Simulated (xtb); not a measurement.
# A xtb job on CH4FPSi (SMILES [H]/P=C(\F)[SiH3])

Aim: energy and gradient of CH4FPSi.

The calculation is run with xtb 6.7.1.

3 further runs of the same task are left out: 3 set aside as unsound or not needed.

## (1) The system as given

CH4FPSi: 8 atoms, total charge 0, spin state singlet. SMILES: `[H]/P=C(\F)[SiH3]`. The shape is that of a GFN2-xTB optimisation.

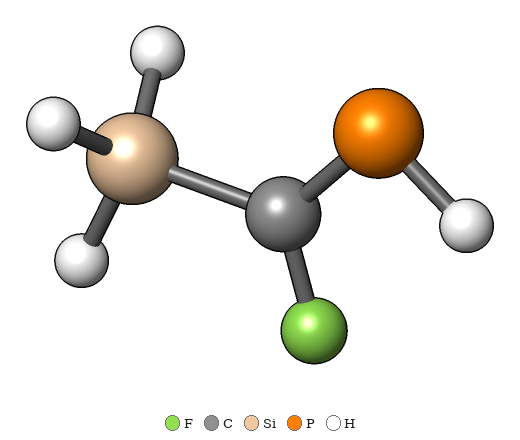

Viewed from a chosen angle; fluorine green, carbon grey, silicon light orange, phosphorus orange, hydrogen white.

## (2) The job

xtb.inp reads:

```
$chrg 0
$spin 0
$scc
   broydamp=1.5
$end
```

struc.xyz reads:

```xyz
8

F     -0.54624    -0.59232     1.61424
C     -0.20529    -0.53946     0.29814
Si     0.36299     1.16555    -0.31862
P     -0.31588    -1.94289    -0.62501
H     -0.55548     1.59317    -1.37405
H      0.31664     2.05797     0.83596
H      1.72036     1.02474    -0.84526
H     -0.77710    -2.76674     0.41459
```

The run is started by

```bash
$ xtb struc.xyz --wbo -v --gfn 1 --iterations 10 -I xtb.inp --grad --alpb benzene > struc.out
```

The program printed:

```text
* xtb version 6.7.1
$$$$$$$$$$$$$$$$$$$$$$$$$$$$$$$$$$$$$$$$$$$$$$$$$$$$$$$$$$$$$$$$$$$$$$$$
 CONSTRAINTS & SCANS: DEBUG SECTION
$$$$$$$$$$$$$$$$$$$$$$$$$$$$$$$$$$$$$$$$$$$$$$$$$$$$$$$$$$$$$$$$$$$$$$$$
   ID    Z sym.   atoms
    1    9 F      1
    2    6 C      2
    3   14 Si     3
    4   15 P      4
    5    1 H      5-8
$$$$$$$$$$$$$$$$$$$$$$$$$$$$$$$$$$$$$$$$$$$$$$$$$$$$$$$$$$$$$$$$$$$$$$$$

           -------------------------------------------------
          |                Calculation Setup                |
           -------------------------------------------------

          program call               : xtb struc.xyz --wbo -v --gfn 1 --iterations 10 -I xtb.inp --grad --alpb benzene
          coordinate file            : struc.xyz
          xtbhome directory          : .
          path for xtb               : <dir>
          xcontrol input file        : xtb.inp
          omp threads                :                     1

           -------------------------------------------------
          |                 G F N 1 - x T B                 |
           -------------------------------------------------

[... 2 lines left out ...]
        zeta-weighting                 0.000000
[... 51 lines left out ...]
          :  -> SCF convergence          0.1000000E-05 Eh   :
          :  -> wf. convergence          0.2000000E-04 e    :
[... 12 lines left out ...]
   *** convergence criteria cannot be satisfied within 10 iterations ***
[... 1 line left out ...]
         #    Occupation            Energy/Eh            Energy/eV
      -------------------------------------------------------------
         1        2.0000           -0.8465961             -23.0371
       ...           ...                  ...                  ...
         6        2.0000           -0.5551658             -15.1068
         7        2.0000           -0.5395143             -14.6809
         8        2.0000           -0.4815178             -13.1028
[... 8 lines of this table left out ...]
        17                         -0.1745693              -4.7503
       ...                                ...                  ...
        34                          1.3869478              37.7408
      -------------------------------------------------------------
                  HL-Gap            0.1117975 Eh            3.0422 eV
             Fermi-level           -0.3655726 Eh           -9.9477 eV

 SCC (total)                   0 d,  0 h,  0 min,  0.005 sec
 SCC setup                      ...        0 min,  0.000 sec (  3.084%)
 Dispersion                     ...        0 min,  0.000 sec (  0.407%)
 classical contributions        ...        0 min,  0.000 sec (  0.120%)
 integral evaluation            ...        0 min,  0.001 sec ( 26.785%)
 iterations                     ...        0 min,  0.001 sec ( 25.044%)
 molecular gradient             ...        0 min,  0.002 sec ( 43.270%)
 printout                       ...        0 min,  0.000 sec (  1.201%)

########################################################################
[ERROR] Program stopped due to fatal error
-3- Single point calculation terminated
-2- xtb_calculator_singlepoint: Electronic structure method terminated
-1- scf: Self consistent charge iterator did not converge
########################################################################
```

Standard error:

```text
ERROR STOP
Error termination. Backtrace:
abnormal termination of xtb
```

Run time: 0.05 s. Hardware: 1 thread of Intel Xeon 6975P-C (Granite Rapids), shared host.

## (3) What went wrong

The run stopped without converging.

The log says `1- scf: Self consistent charge iterator did not converge`. What is wrong: the iteration cap is too low for convergence, and the convergence aids are set badly. The sound input differs in these keys, not all of which need be the cause: broyden damping at its default in place of 1.5; iteration cap at its default in place of 10.
